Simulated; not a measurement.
# SrAs2Rh2: one candidate structure, part 2 of 3

Aim: relax SrAs2Rh2 from this start, ThCr2Si2 type (I4/mmm, No. 139), and see where it ends.

DFT PBEsol, scalar-relativistic, plane waves, PAW. Earlier steps stand in the parts before.

## Step 3: A loose first relaxation

input.yaml

```yaml
crystal:
  lattice:
    - [-2.1138618673, 2.1138618673, 5.546271236]
    - [2.1138618673, -2.1138618673, 5.546271236]
    - [2.1138618673, 2.1138618673, -5.546271236]
  atoms:
    - { symbol: Sr, position: [0.0, 0.0, 0.0] }
    - { symbol: As, position: [0.25, 0.75, 0.5] }
    - { symbol: As, position: [0.75, 0.25, 0.5] }
    - { symbol: Rh, position: [0.626, 0.626, 0.0] }
    - { symbol: Rh, position: [0.374, 0.374, 0.0] }
basis:
  ecutwfc: 420
kpoints:
  mp_grid: { grid: [6, 6, 6] }
hamiltonian:
  xc: pbesol
scf:
  occupations: { method: gaussian, width: 0.1 }
  lower_state_search: "off"
output:
  forces: true
  stress: true
  eigenvalues: true
relax:
  adjacent_minimum: "off"
  f_tol: 0.04
  max_steps: 70
  cell: { stress_tol: 0.4 }
```

Started as:

```sh
> dft run input.yaml --threads 1 --pin off --max-ram 2560MiB --backend cpu --events-out ev --progress --plain --runs-dir out
```

Log:

```text
Warning: RAYON_NUM_THREADS=1 ignored (pool sized by the plan → 1); use --threads N
basis.fft_grid_basis auto: the FFT boxes are laid along the combinations [[1, 0, 1], [0, 1, 1], [0, 0, 1]] of the cell's own vectors, 4.228, 4.228 and 6.301 Å long. The dense box has 30×30×45 points. Along the cell's own vectors, as sized, it would have 45×45×45, 2.25 times as many. Of the 16 symmetry operations that the crystal satisfies within crystal.symmetry.tolerance (time reversal apart; of a slab, those that keep its plane) the dense box along the cell's own vectors carries 16, and the one as laid loses 12 of those. basis.fft_grid_basis: typed keeps the cell's own vectors: state it where this run's energies or levels are differenced outside the engine with another run's, or held beside a run that keeps those vectors.
Engine: dft, aarch64-unknown-linux-gnu
Pseudopotentials: kind: paw
Pseudopotential: Sr, paw, valence charge 10, recommended cutoff 420 eV (normal), Sr.paw
Pseudopotential: As, paw, valence charge 15, recommended cutoff 420 eV (normal), As.paw
Pseudopotential: Rh, paw, valence charge 17, recommended cutoff 420 eV (normal), Rh.paw
Functional definition: PBEsol
  exchange = pbesol_x
  correlation = pbesol_c
Crystal: 5 atoms, lattice volume = 99.132 Å³
Basis set: ecut = 420 eV, 1951 PW (Γ), FFT grids on a1+a3, a2+a3, a3, exchange–correlation on 60×60×90 points (8 copies of the dense FFT grid, shifted against one another)
Bands: 45, of which v1, the nominal top of the filled ones, is band 37 counted from 1 (36 counted from 0)
Symmetry: 16 space group operations
Space group: I4/mmm (ITA 139), of the structure as read, at distance tolerance 4.6e-5 Å
k-points: 30 of 216
Non-local potential: Sr, projectors of the file, l = 0: 3, l = 1: 2, l = 2: 2
Non-local potential: As, projectors of the file, l = 0: 2, l = 1: 2, l = 2: 3, l = 3: 1
Non-local potential: Rh, projectors of the file, l = 0: 3, l = 1: 2, l = 2: 2, l = 3: 1
PAW form: soft (Blöchl's): semilocal exchange-correlation on the pseudo side does not see the compensation charge
PAW frozen core: Sr, regenerated for the run's functional, and the local potential with it (the file was generated under x = pbe(κ = 0.804, μ = 0.2195149727645171), c = pbe(β = 0.06672455060314922))
PAW frozen core: As, regenerated for the run's functional, and the local potential with it (the file was generated under x = pbe(κ = 0.804, μ = 0.2195149727645171), c = pbe(β = 0.06672455060314922))
PAW frozen core: Rh, regenerated for the run's functional, and the local potential with it (the file was generated under x = pbe(κ = 0.804, μ = 0.2195149727645171), c = pbe(β = 0.06672455060314922))
PAW one-centre angular grid: Sr, 110 points (default); XC on 64 Gauss nodes
PAW one-centre angular grid: As, 590 points (default); XC on 64 Gauss nodes
PAW one-centre angular grid: Rh, 590 points (default); XC on 64 Gauss nodes
Initial density: superposition of atomic densities (neutral atoms: chi_scale 0, normalization atom), corrected by the library's trained network
Initial wavefunctions: pseudopotential atomic-orbital guess
Functional: x = pbesol(κ = 0.804, μ = 0.12345679012345678), c = pbesol(β = 0.046)
SCF iter   1: F=—  HF=-25798.277761 eV  |F-HF|=—  |Δ(HF+E_count)|=         —  Δρ=7.08e-3  dr2=1.95e-2  ethr=1.77e-3  ⟨swp⟩=7.3  Hψ=5563  notcnv=0
preconditioner: auto → Kerker (q_TF=auto, 2.599 Å⁻¹)  [metal: Δε(μ)=0.029 eV  Ē_g=9.118 eV  σ=0.100 eV  W_gap=0.16  n_scr=32 (ndim 8)  ℏωp=22.4 eV  f_vac=0.000  D(μ)=3.84/eV (n_scr^D=32)]
SCF iter   2: F=—  HF=-25798.279418 eV  |F-HF|=—  |Δ(HF+E_count)|=   1.66e-3  Δρ=4.25e-3  dr2=1.12e-2  ethr=2.63e-5  ⟨swp⟩=2.3  Hψ=2283  notcnv=0  defer=5
SCF iter   3: F=—  HF=-25798.277693 eV  |F-HF|=—  |Δ(HF+E_count)|=   1.72e-3  Δρ=9.99e-4  dr2=8.87e-4  ethr=1.52e-5  ⟨swp⟩=2.0  Hψ=1593  notcnv=0  defer=5
SCF iter   4: F=—  HF=-25798.277573 eV  |F-HF|=—  |Δ(HF+E_count)|=   1.20e-4  Δρ=3.34e-4  dr2=9.92e-5  ethr=1.20e-6  ⟨swp⟩=2.2  Hψ=2182  notcnv=0  defer=5
SCF iter   5: F=—  HF=-25798.277576 eV  |F-HF|=—  |Δ(HF+E_count)|=   3.03e-6  Δρ=1.32e-4  dr2=3.25e-5  ethr=1.34e-7  ⟨swp⟩=2.0  Hψ=2137  notcnv=0  defer=5
SCF iter   6: F=—  HF=-25798.277569 eV  |F-HF|=—  |Δ(HF+E_count)|=   6.63e-6  Δρ=5.71e-5  dr2=4.78e-6  ethr=4.40e-8  ⟨swp⟩=2.0  Hψ=2109  notcnv=0  defer=5
SCF iter   7: F=—  HF=-25798.277569 eV  |F-HF|=—  |Δ(HF+E_count)|=   4.21e-8  Δρ=2.05e-5  dr2=9.73e-7  ethr=6.45e-9  ⟨swp⟩=2.4  Hψ=1834  notcnv=0  defer=5
SCF iter   8: F=—  HF=-25798.277569 eV  |F-HF|=—  |Δ(HF+E_count)|=   1.28e-7  Δρ=8.68e-6  dr2=1.68e-7  ethr=1.32e-9  ⟨swp⟩=2.0  Hψ=1427  notcnv=0  defer=5
SCF iter   9: F=-25798.277569 eV  HF=-25798.277569 eV  |F-HF|=4.40e-8  |Δ(HF+E_count)|=   2.89e-8  Δρ=5.31e-6  dr2=5.09e-8  ethr=1.35e-10  ⟨swp⟩=8.7  Hψ=5211  notcnv=0
SCF 1 converged in 9 iterations: F = -25798.277569 eV  dr2 = 5.09e-8
relax step   1: F+E_penalty+E_count = -25798.27756890 eV  Δ(F+E_penalty+E_count) = +0.000e0 eV  max|allowed force component| = 1.010e0 eV/Å  Δτ_max = 0.0000 Å  P = -3.684 GPa  Ω = 99.132 Å³  (9 SCF iters, dr2 threshold 1.00e-7 eV, accepted)
Crystal: 5 atoms, lattice volume = 97.098 Å³
Basis set: ecut = 420 eV, 1897 PW (Γ), FFT grids on a1+a3, a2+a3, a3, exchange–correlation on 60×60×90 points (8 copies of the dense FFT grid, shifted against one another)
Initial density: handed on by an earlier stage of this run
Initial wavefunctions: those handed on with the density
iter 1 solved again at ethr=2.53e-4 eV; its pass at ethr=3.10e-3 eV (dr2=1.87e-1 eV) is discarded
SCF iter   1: F=—  HF=-25798.704008 eV  |F-HF|=—  |Δ(HF+E_count)|=         —  Δρ=1.42e-2  dr2=1.87e-1  ethr=2.53e-4  ⟨swp⟩=1.5  Hψ=7166  notcnv=0
preconditioner: auto → Kerker (q_TF=auto, 2.608 Å⁻¹)  [metal: Δε(μ)=0.012 eV  Ē_g=9.319 eV  σ=0.100 eV  W_gap=0.07  n_scr=32 (ndim 8)  ℏωp=22.6 eV  f_vac=0.000  D(μ)=1.48/eV (n_scr^D=10)]
SCF iter   2: F=—  HF=-25798.679932 eV  |F-HF|=—  |Δ(HF+E_count)|=   2.41e-2  Δρ=6.54e-3  dr2=5.53e-2  ethr=2.53e-4  ⟨swp⟩=1.0  Hψ=1350  notcnv=0
SCF iter   3: F=—  HF=-25798.669402 eV  |F-HF|=—  |Δ(HF+E_count)|=   1.05e-2  Δρ=1.39e-3  dr2=5.90e-3  ethr=7.48e-5  ⟨swp⟩=1.4  Hψ=1544  notcnv=0
SCF iter   4: F=—  HF=-25798.668421 eV  |F-HF|=—  |Δ(HF+E_count)|=   9.80e-4  Δρ=4.41e-4  dr2=3.49e-4  ethr=7.97e-6  ⟨swp⟩=2.0  Hψ=2268  notcnv=0
SCF iter   5: F=—  HF=-25798.668061 eV  |F-HF|=—  |Δ(HF+E_count)|=   3.60e-4  Δρ=2.86e-4  dr2=1.12e-4  ethr=4.71e-7  ⟨swp⟩=2.0  Hψ=2324  notcnv=0
SCF iter   6: F=—  HF=-25798.668054 eV  |F-HF|=—  |Δ(HF+E_count)|=   6.60e-6  Δρ=1.05e-4  dr2=1.35e-5  ethr=1.52e-7  ⟨swp⟩=2.0  Hψ=1515  notcnv=0
SCF iter   7: F=—  HF=-25798.668054 eV  |F-HF|=—  |Δ(HF+E_count)|=   6.56e-7  Δρ=3.60e-5  dr2=1.10e-6  ethr=1.82e-8  ⟨swp⟩=2.3  Hψ=1957  notcnv=0
SCF iter   8: F=-25798.668054 eV  HF=-25798.668054 eV  |F-HF|=6.65e-9  |Δ(HF+E_count)|=   1.58e-9  Δρ=6.92e-6  dr2=3.63e-8  ethr=6.76e-10  ⟨swp⟩=6.7  Hψ=6125  notcnv=0
SCF 2 converged in 8 iterations: F = -25798.668054 eV  dr2 = 3.63e-8
relax step   2: F+E_penalty+E_count = -25798.66805357 eV  Δ(F+E_penalty+E_count) = -3.905e-1 eV  max|allowed force component| = 6.506e-1 eV/Å  Δτ_max = 0.0710 Å  P = -1.495 GPa  Ω = 97.098 Å³  energy of the carried Pulay correction = +4.285e-4 eV  (8 SCF iters, dr2 threshold 5.00e-7 eV, accepted)
Crystal: 5 atoms, lattice volume = 96.348 Å³
Basis set: ecut = 420 eV, 1921 PW (Γ), FFT grids on a1+a3, a2+a3, a3, exchange–correlation on 60×60×90 points (8 copies of the dense FFT grid, shifted against one another)
iter 1 solved again at ethr=3.65e-4 eV; its pass at ethr=3.10e-3 eV (dr2=2.70e-1 eV) is discarded
SCF iter   1: F=—  HF=-25798.957061 eV  |F-HF|=—  |Δ(HF+E_count)|=         —  Δρ=1.86e-2  dr2=2.68e-1  ethr=3.65e-4  ⟨swp⟩=1.7  Hψ=7639  notcnv=0
preconditioner: auto → Kerker (q_TF=auto, 2.611 Å⁻¹)  [metal: Δε(μ)=0.044 eV  Ē_g=9.455 eV  σ=0.100 eV  W_gap=0.24  n_scr=32 (ndim 8)  ℏωp=22.7 eV  f_vac=0.000  D(μ)=2.66/eV (n_scr^D=14)]
SCF iter   2: F=—  HF=-25798.918498 eV  |F-HF|=—  |Δ(HF+E_count)|=   3.86e-2  Δρ=8.24e-3  dr2=7.36e-2  ethr=3.62e-4  ⟨swp⟩=1.7  Hψ=1373  notcnv=0
SCF iter   3: F=—  HF=-25798.903969 eV  |F-HF|=—  |Δ(HF+E_count)|=   1.45e-2  Δρ=1.95e-3  dr2=8.16e-3  ethr=9.95e-5  ⟨swp⟩=2.3  Hψ=2133  notcnv=0
SCF iter   4: F=—  HF=-25798.902311 eV  |F-HF|=—  |Δ(HF+E_count)|=   1.66e-3  Δρ=6.24e-4  dr2=3.91e-4  ethr=1.10e-5  ⟨swp⟩=2.4  Hψ=2221  notcnv=0
SCF iter   5: F=—  HF=-25798.902108 eV  |F-HF|=—  |Δ(HF+E_count)|=   2.03e-4  Δρ=3.56e-4  dr2=1.20e-4  ethr=5.28e-7  ⟨swp⟩=2.0  Hψ=2304  notcnv=0
SCF iter   6: F=—  HF=-25798.902089 eV  |F-HF|=—  |Δ(HF+E_count)|=   1.88e-5  Δρ=1.34e-4  dr2=2.54e-5  ethr=1.62e-7  ⟨swp⟩=2.5  Hψ=2232  notcnv=0
SCF iter   7: F=—  HF=-25798.902087 eV  |F-HF|=—  |Δ(HF+E_count)|=   2.77e-6  Δρ=5.41e-5  dr2=2.51e-6  ethr=3.43e-8  ⟨swp⟩=2.3  Hψ=2185  notcnv=0
SCF iter   8: F=-25798.902086 eV  HF=-25798.902086 eV  |F-HF|=7.43e-8  |Δ(HF+E_count)|=   1.17e-7  Δρ=2.01e-5  dr2=2.25e-7  ethr=6.76e-10  ⟨swp⟩=7.8  Hψ=7044  notcnv=0
SCF 3 converged in 8 iterations: F = -25798.902086 eV  dr2 = 2.25e-7
relax step   3: F+E_penalty+E_count = -25798.90208631 eV  Δ(F+E_penalty+E_count) = -2.340e-1 eV  max|allowed force component| = 2.004e-1 eV/Å  Δτ_max = 0.0892 Å  P = -0.682 GPa  Ω = 96.348 Å³  energy of the carried Pulay correction = +5.887e-4 eV  (8 SCF iters, dr2 threshold 5.00e-7 eV, accepted)
[... 12 lines left out ...]
relax step   4: F+E_penalty+E_count = -25798.98222053 eV  Δ(F+E_penalty+E_count) = -8.013e-2 eV  max|allowed force component| = 2.686e-1 eV/Å  Δτ_max = 0.0219 Å  P = +1.984 GPa  Ω = 92.912 Å³  energy of the carried Pulay correction = +1.339e-3 eV  (7 SCF iters, dr2 threshold 5.00e-7 eV, accepted)
[... 12 lines left out ...]
relax step   5: F+E_penalty+E_count = -25798.98851745 eV  Δ(F+E_penalty+E_count) = -6.297e-3 eV  max|allowed force component| = 4.200e-1 eV/Å  Δτ_max = 0.0057 Å  P = -1.692 GPa  Ω = 95.616 Å³  energy of the carried Pulay correction = +7.463e-4 eV  (7 SCF iters, dr2 threshold 5.00e-7 eV, accepted)
[... 12 lines left out ...]
relax step   6: F+E_penalty+E_count = -25799.00490098 eV  Δ(F+E_penalty+E_count) = -1.638e-2 eV  max|allowed force component| = 2.381e-2 eV/Å  Δτ_max = 0.0260 Å  P = +0.020 GPa  Ω = 94.401 Å³  energy of the carried Pulay correction = +1.010e-3 eV  (7 SCF iters, dr2 threshold 5.00e-7 eV, accepted)
Basis set: ecut = 420 eV, 1863 PW (Γ), FFT grids on a1+a3, a2+a3, a3, exchange–correlation on 60×60×80 points (8 copies of the dense FFT grid, shifted against one another)
Initial wavefunctions: pseudopotential atomic-orbital guess (no wavefunctions were taken with the density)
iter 1 solved again at ethr=5.57e-6 eV; its pass at ethr=3.10e-3 eV (dr2=4.12e-3 eV) is discarded
SCF iter   1: F=—  HF=-25799.005693 eV  |F-HF|=—  |Δ(HF+E_count)|=         —  Δρ=8.37e-4  dr2=1.77e-5  ethr=5.57e-6  ⟨swp⟩=3.2  Hψ=8709  notcnv=0
eigensolver tolerance schedule: the retry pair's looser diagonalisation over-reported the residual by 232.52 of it (diagonalisation noise at 0.72 of the residual, at the tolerance the schedule requests for it); recorded, not acted on — ethr = c·dr2/N_el stays at c = 1.0e-1
preconditioner: auto → Kerker (q_TF=auto, 2.620 Å⁻¹)  [metal: Δε(μ)=0.064 eV  Ē_g=9.545 eV  σ=0.100 eV  W_gap=0.32  n_scr=30 (ndim 8)  ℏωp=22.9 eV  f_vac=0.000  D(μ)=1.41/eV (n_scr^D=10)]
SCF iter   2: F=—  HF=-25799.006241 eV  |F-HF|=—  |Δ(HF+E_count)|=   5.48e-4  Δρ=4.26e-4  dr2=4.56e-6  ethr=2.39e-8  ⟨swp⟩=2.4  Hψ=2030  notcnv=0
SCF iter   3: F=—  HF=-25799.006425 eV  |F-HF|=—  |Δ(HF+E_count)|=   1.84e-4  Δρ=1.83e-5  dr2=3.25e-8  ethr=6.16e-9  ⟨swp⟩=1.7  Hψ=1677  notcnv=0
SCF iter   4: F=—  HF=-25799.006425 eV  |F-HF|=—  |Δ(HF+E_count)|=   2.10e-7  Δρ=2.78e-6  dr2=6.43e-9  ethr=4.40e-11  ⟨swp⟩=2.2  Hψ=2398  notcnv=0
iter 5 did not close the SCF: its close was put off for the readings that it lacked (scf_convergence_deferred on its scf_iter line)
SCF iter   5: F=-25799.006425 eV  HF=-25799.006425 eV  |F-HF|=1.35e-9  |Δ(HF+E_count)|=  4.51e-10  Δρ=1.37e-6  dr2=2.71e-9  ethr=8.69e-12  ⟨swp⟩=2.2  Hψ=2268  notcnv=0
SCF iter   6: F=-25799.006425 eV  HF=-25799.006425 eV  |F-HF|=1.53e-10  |Δ(HF+E_count)|=  3.78e-10  Δρ=3.65e-7  dr2=2.31e-10  ethr=3.66e-12  ⟨swp⟩=3.0  Hψ=4589  notcnv=0
SCF 7 converged in 6 iterations: F = -25799.006425 eV  dr2 = 2.31e-10
relax step   7: F+E_penalty+E_count = -25799.00642494 eV  Δ(F+E_penalty+E_count) = -1.524e-3 eV  max|allowed force component| = 2.477e-2 eV/Å  Δτ_max = 0.0000 Å  P = +0.059 GPa  Ω = 94.401 Å³  stress off target by 1.52e-1 GPa  SCF on the basis re-selected at this cell (its energy is not comparable with the rows above)  (6 SCF iters)
basis re-selected at this cell: Δ(F+E_penalty+E_count) = -1.524e-3 eV, ΔP = +0.039 GPa vs the last step (what re-selecting the basis moved, of the pressure what is left beyond the Pulay correction that the steps carried, after the strain that the cell walked since its last selection, with what the two solves' SCF thresholds leave and, on support functions, any second-order correction that the steps lacked; it is no measure of the basis error at this ecutwfc). The dense FFT grid was sized anew with the basis: this SCF ran on 30×30×40 points, the steps before it on 30×30×45, so part of this shift can come from that change (see relax.cell in the input reference). This SCF's stress stands 1.52e-1 GPa from its target on what of the cell is left free (relax.cell.stress_tol is 4.00e-1 GPa) and its largest allowed force component is 2.48e-2 eV/Å (relax.f_tol is 4.00e-2 eV/Å): within both
SCF converged after 6 iterations
Free energy (F): -25799.006425 eV
Harris-Foulkes:  -25799.006425 eV  (|F-HF|=1.53e-10)
Internal energy: -25798.999386 eV  (E = F + TS)
E sigma→0 (E₀):  -25799.002905 eV
Entropy (-TS):   -0.007039 eV (-1.408 meV/atom)
Fermi energy:    14.333855 eV
--- Per-component energies (eV) ---
  E_band       = -813.353216
  E_kinetic    = 1607.459366
  E_local      = -8510.120712  (includes V_loc(G=0)·N_el)
  E_nonlocal   = -414.175599
  E_hartree    = 3757.075776
  E_xc         = -772.889519
  E_vxc        = -879.607348  (∫ρ·V_xc dr)
  E_paw        = -13283.258291  (= ΣΔE_a)
  E_vpaw       = -131.062772  (= ΣTr[D̂ρ^β])
  E_aug_tail   = 0.001645  (compensation charges beyond the density's cutoff)
  E_ewald      = -8185.711657
  E_core_change = 2.619604  (= ΣΔE_core)
  E_smearing   = -0.007039  (= −TS)
  E_closure    = -0.000000  (closes the sum)
  Σ components = -25799.006425   (vs F -25799.006425, Δ=0.00e0)
--- Forces (eV/Å), atoms counted from 1 ---
  atom   1  Sr    -0.00000000    -0.00000000    -0.00000000
  atom   2  As     0.00000000     0.00000000     0.00000000
  atom   3  As     0.00000000     0.00000000     0.00000000
  atom   4  Rh     0.00000000    -0.00000000     0.02477438
  atom   5  Rh     0.00000000     0.00000000    -0.02477438
  max |Σ_I F_I| component: 6.94e-18 eV/Å
--- Stress (GPa, compression-positive) ---
        0.011905       0.000000       0.000000
        0.000000       0.011905       0.000000
        0.000000      -0.000000       0.152123
  P = ⅓ Tr σ = 0.0586 GPa (0.586 kbar)
--- Band table (eV; the first three rows and the last of 30) ---
  k-point 0: bands = ["-63.8746", "-63.8518", "-31.9061", "-31.9061", "-31.8901", "-31.8901", "-31.8000", "-31.5750", "-21.5365", "-21.5361", "-21.5300", "-21.5048", "-21.4846", "-21.4846", "-21.4806", "-21.4806", "-21.4672", "-21.4569", "-20.2768", "-2.5142", "-2.3483", "-2.3483", "1.3590", "4.0718", "8.9612", "8.9612", "9.6601", "9.8229", "11.2402", "11.2402", "11.2488", "11.3061", "12.5223", "13.3829", "14.4233", "14.7609", "14.7609", "15.1805", "15.7602", "15.9356", "15.9356", "18.1917", "19.4115", "19.6377", "19.6377"]
  k-point 1: bands = ["-63.8745", "-63.8519", "-31.9084", "-31.9062", "-31.8908", "-31.8887", "-31.7990", "-31.5753", "-21.5345", "-21.5324", "-21.5301", "-21.5087", "-21.4858", "-21.4842", "-21.4826", "-21.4813", "-21.4659", "-21.4582", "-20.2747", "-2.5086", "-2.3938", "-2.3716", "1.7328", "3.7634", "8.7120", "9.5459", "9.7817", "10.1908", "10.2717", "11.3295", "11.4656", "11.5975", "12.5717", "13.9753", "13.9968", "14.0007", "14.1306", "14.1692", "15.2843", "15.3801", "17.5850", "18.1038", "18.7527", "19.5050", "20.4493"]
  k-point 2: bands = ["-63.8743", "-63.8520", "-31.9129", "-31.9065", "-31.8923", "-31.8859", "-31.7971", "-31.5761", "-21.5313", "-21.5299", "-21.5249", "-21.5170", "-21.4883", "-21.4866", "-21.4835", "-21.4826", "-21.4630", "-21.4602", "-20.2707", "-2.5026", "-2.4573", "-2.4171", "2.6298", "3.2852", "8.4760", "8.7531", "10.1881", "10.5118", "11.0075", "11.2939", "11.6683", "11.7012", "12.5352", "12.7561", "12.7562", "13.3643", "13.5379", "14.1649", "14.5070", "16.8605", "18.0762", "18.2809", "20.4652", "20.6509", "20.6524"]
  k-point 29: bands = ["-63.8739", "-63.8526", "-31.9122", "-31.9122", "-31.8840", "-31.8840", "-31.7948", "-31.5804", "-21.5366", "-21.5364", "-21.5300", "-21.5048", "-21.4845", "-21.4845", "-21.4807", "-21.4807", "-21.4668", "-21.4570", "-20.2752", "-2.6739", "-2.3546", "-2.3546", "1.9168", "3.9265", "8.4761", "8.9945", "8.9945", "10.3480", "11.0424", "11.6060", "11.9775", "11.9775", "12.1055", "13.2636", "13.3091", "13.3091", "14.2152", "16.4537", "16.7787", "16.7787", "17.0886", "17.3495", "17.9484", "17.9484", "19.4343"]
--- Relaxed structure (6 steps of the walk, 6 accepted, 1 SCFs on fresh bases) ---
  F+E_penalty+E_count = -25799.00642494 eV   max|allowed force component| = 2.477e-2 eV/Å   (the final SCF, on the basis selected at the relaxed cell)
  cell:  # Å, volume = 94.4012 Å³
    - [-2.2428316671354565, 2.2428316671354565, 4.691634922228521]
    - [2.2428316671354565, -2.2428316671354565, 4.691634922228521]
    - [2.2428316671354565, 2.2428316671354565, -4.691634922228521]
  atoms:
    - { symbol: Sr, position: [-1.0634279441722464e-18, -1.0634279441722464e-18, 6.178366068951105e-35] }
    - { symbol: As, position: [0.24999999999999997, 0.75, 0.5] }
    - { symbol: As, position: [0.75, 0.24999999999999997, 0.5] }
    - { symbol: Rh, position: [0.6413266125394443, 0.6413266125394443, -2.0558143592975843e-34] }
    - { symbol: Rh, position: [0.3586733874605557, 0.3586733874605557, -2.0729241096677516e-34] }
```

It took 77 s on 1 thread of Arm Neoverse V1, shared host; peak memory 0.43 GiB.

The steps of the relaxation:

```csv
step,energy from step 1 (eV/cell),largest force component (eV/Å),pressure (GPa),volume (Å³)
1,0.0000,1.0103,-3.68,99.13
2,-0.3905,0.6506,-1.50,97.10
3,-0.6245,0.2004,-0.68,96.35
4,-0.7047,0.2686,1.98,92.91
5,-0.7109,0.4200,-1.69,95.62
6,-0.7273,0.0238,0.02,94.40
7,-0.7289,0.0248,0.06,94.40
```

Step 1 is the start. Step 7 repeats the geometry before it on a plane-wave basis chosen anew for that cell, so its energy need not be comparable with the rows above.

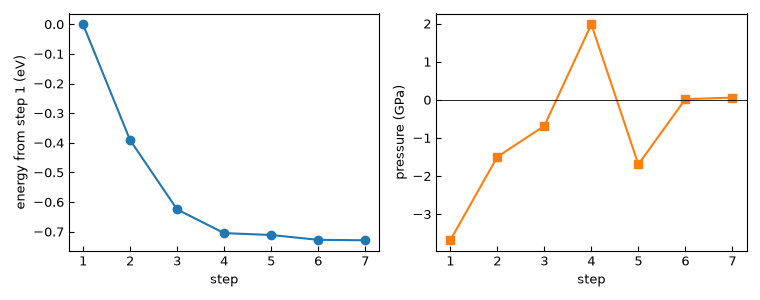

Energy and pressure along the relaxation.

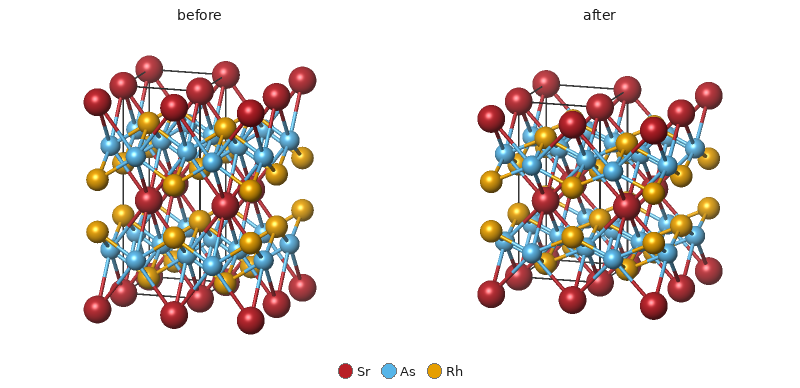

Before and after, at one scale.

Lengths and angles in the start's conventional setting:

|  | before | after | change |
| --- | --- | --- | --- |
| a (Å) | 4.228 | 4.486 | +6.1 % |
| b (Å) | 4.228 | 4.486 | +6.1 % |
| c (Å) | 11.093 | 9.383 | -15.4 % |
| volume (Å³/atom) | 19.83 | 18.88 | -4.8 % |
| shortest distance (Å) | 2.522 | 2.464 | -2.3 % |
| space group (0.01 Å) | I4/mmm | I4/mmm | same |

The run keeps the 16 symmetry operations of the start, so it could not have lowered the symmetry.

(Continued in part 3 of 3.)
